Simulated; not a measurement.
# Run report: C6H18BP, single-point calculation

- system: C6H18BP, SMILES [BH3-][P+](CC)(CC)CC
- method: RKS revPBE-d3bjatm/def2-mTZVP

The geometry comes from this level: PBE0-D4/def2-TZVP.

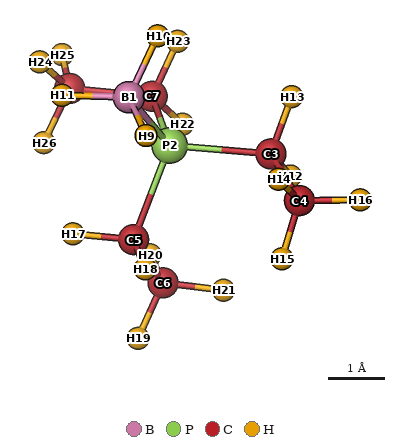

Figure 1. The structure as given in the input (ball-and-stick view, seen at a tilt; atoms are numbered from 1 in the order of the input).

Input:
```yaml
crystal:
  periodic: [true, true, true]
  atoms:
    - {symbol: B, position_ang: [-0.137080, -2.264096, 0.531887]}
    - {symbol: P, position_ang: [-0.045632, -0.460483, -0.054517]}
    - {symbol: C, position_ang: [-1.537741, 0.101909, -0.936307]}
    - {symbol: C, position_ang: [-2.794364, 0.069233, -0.079753]}
    - {symbol: C, position_ang: [0.207746, 0.714046, 1.314912]}
    - {symbol: C, position_ang: [0.292112, 2.184827, 0.944136]}
    - {symbol: C, position_ang: [1.292399, -0.143520, -1.250042]}
    - {symbol: C, position_ang: [2.679945, -0.419583, -0.691198]}
    - {symbol: H, position_ang: [-1.078401, -2.319037, 1.295575]}
    - {symbol: H, position_ang: [-0.300433, -2.917090, -0.479433]}
    - {symbol: H, position_ang: [0.919992, -2.489684, 1.083168]}
    - {symbol: H, position_ang: [-1.359696, 1.101706, -1.343869]}
    - {symbol: H, position_ang: [-1.640910, -0.576573, -1.788859]}
    - {symbol: H, position_ang: [-2.950812, -0.923268, 0.345153]}
    - {symbol: H, position_ang: [-2.736795, 0.781900, 0.746302]}
    - {symbol: H, position_ang: [-3.671538, 0.328234, -0.676133]}
    - {symbol: H, position_ang: [1.115061, 0.379266, 1.826036]}
    - {symbol: H, position_ang: [-0.608939, 0.526626, 2.018092]}
    - {symbol: H, position_ang: [0.441994, 2.797961, 1.835469]}
    - {symbol: H, position_ang: [1.125478, 2.384961, 0.267006]}
    - {symbol: H, position_ang: [-0.622111, 2.533566, 0.458684]}
    - {symbol: H, position_ang: [1.209015, 0.882983, -1.619819]}
    - {symbol: H, position_ang: [1.084862, -0.805411, -2.096612]}
    - {symbol: H, position_ang: [2.748239, -1.436626, -0.302648]}
    - {symbol: H, position_ang: [3.437236, -0.298454, -1.468392]}
    - {symbol: H, position_ang: [2.930375, 0.266627, 0.121191]}
basis:
  gaussian: {orbitals: def2-mTZVP}
hamiltonian: {xc: {name: revPBE}, dispersion: d3bjatm}
```

Machine: 4 CPU threads, shared host.

Run as:
```bash
dft run in.yaml --threads 4 --pin off --events-out ev --progress --plain --max-ram 41984MiB --backend cpu
```

The program's output:
```
Error: YAML parse error: error: line 2 column 3: crystal: missing field `lattice` (a structure is typed as `lattice` and `atoms`, a molecule's as `atoms` in Å alone, or read from a run's directory, `checkpoint`)
 --> <input>:2:3
  |
1 | crystal:
2 |   periodic: [true, true, true]
  |   ^ crystal: missing field `lattice` (a structure is typed as `lattice` and `atoms`, a molecule's as `atoms` in Å alone, or read from a run's directory, `checkpoint`)
3 |   atoms:
4 |     - {symbol: B, position_ang: [-0.137080, -2.264096, 0.531887]}
  |
```

Outcome:

| quantity | value |
| --- | --- |
| outcome | refused by the program |

This input holds a deliberate fault: periodic. The program refused the input: “YAML parse error: error: line 2 column 3: crystal: missing field `lattice` (a structure is typed as `lattice` and `atoms`, a molecule's as `atoms` in Å alone, or read from a run's directory, `checkpoint`) --> <input>:2:3 | 1 | crystal: 2 | periodic: [true, true, true] | ^ crystal: missing field `lattice` (a structure …”

Run time: the run behind this (26 atoms in its input) lasted 0.06 s of wall time on 4 threads of AMD EPYC 7R13. The machine was shared with other jobs. The program was a development build.
